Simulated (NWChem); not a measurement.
# Run report: CuF$_{2}$ (charge −1), energy and gradient calculation

System: CuF$_{2}$, charge −1, SMILES [F][Cu-][F].
Method: B3LYP/6-31G*, RKS (NWChem 7.3.0).

The geometry comes from this level: GFN2-xTB.

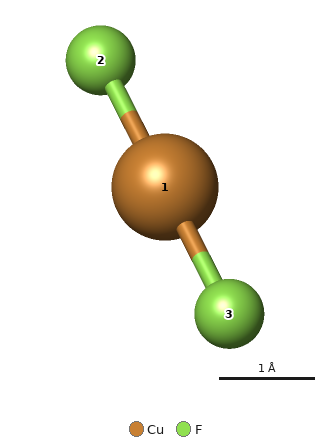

**Figure 1.** The structure (ball-and-stick view, seen at an oblique angle; atoms are numbered from 1 in the order of the input). Sticks mark near contacts. Bond lengths as drawn: Cu–F 1.76 Å.

The input:
```python
from ase import Atoms
from ase.calculators.nwchem import NWChem

system = Atoms(['Cu', 'F', 'F'], positions=[
    [-0.000140, -0.000080, -0.000110],
    [-0.017000, -0.021070, 1.761660],
    [0.017140, 0.021150, -1.761550],
])

calc = NWChem(
    label='cuf2',
    theory='dft',
    memory='2200 mb',
    basis='6-31G*',
    basispar='spherical bse',
    charge=-1,
    dft={'xc': 'b3lyp', 'mult': '1', 'grid': 'xfine', 'convergence': 'energy 1e-08', 'iterations': '100', 'mulliken': None},
)
system.calc = calc

forces = system.get_forces()
print(f"energy = {system.get_potential_energy():.6f} eV")
print("forces (eV/A):")
for s, f in zip(system.symbols, forces):
    print(f"{s:2s} {f[0]:10.5f} {f[1]:10.5f} {f[2]:10.5f}")
print("dipole (e A):", system.get_dipole_moment().round(4))
```

File cuf2.nwi:
```
title "cuf2"

permanent_dir cuf2

scratch_dir cuf2

start cuf2

geometry units angstrom nocenter noautosym noautoz
  Cu -1.3999999999999999e-04 -8.0000000000000007e-05 -1.1000000000000000e-04
  F  -1.7000000000000001e-02 -2.1069999999999998e-02 1.7616600000000000e+00
  F  1.7139999999999999e-02 2.1149999999999999e-02 -1.7615499999999999e+00
end

charge -1

memory 2200 mb

basis spherical bse noprint
   * library 6-31G*
end

dft
  xc b3lyp
  mult 1
  grid xfine
  convergence energy 1e-08
  iterations 100
  mulliken
end

task dft gradient
```

Launched with:
```bash
export ASE_NWCHEM_COMMAND="nwchem PREFIX.nwi > PREFIX.nwo"
python run.py
```

Log:
```
energy = -50069.881270 eV
forces (eV/A):
Cu    0.00062    0.00031    0.00602
F     0.00607    0.00771   -0.66077
F    -0.00668   -0.00802    0.65476
dipole (e A): [ 0.      0.     -0.0002]
```

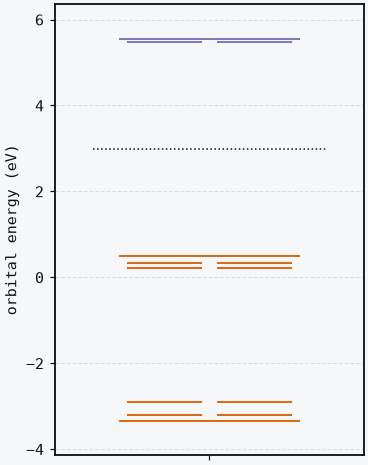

**Figure 2.** Orbital energies near the frontier; the dotted line parts filled from empty levels, and levels within 0.02 eV of each other stand side by side. Highest filled 0.50 eV, lowest empty 5.47 eV, 4.97 eV apart.

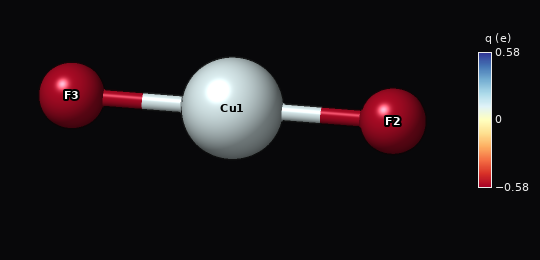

**Figure 3.** Mulliken charges, as the colour of each atom (ball-and-stick view, seen at a tilt; atoms are numbered from 1 in the order of the input). By element: Cu +0.11 and F −0.55 e.

Key numbers:

| quantity | value |
| --- | --- |
| outcome | converged |
| total energy | −1840.034213 hartree |
| basis functions | 62 |
| largest force | 0.661 eV/Å |
| HOMO | 0.50 eV |
| LUMO | 5.47 eV |
| hardware | 1 thread of Intel Xeon @ 2.50GHz (Skylake/Cascade Lake), 16 GiB of memory available, shared host |
| wall time | 21 s |
| peak memory | 0.13 GiB |
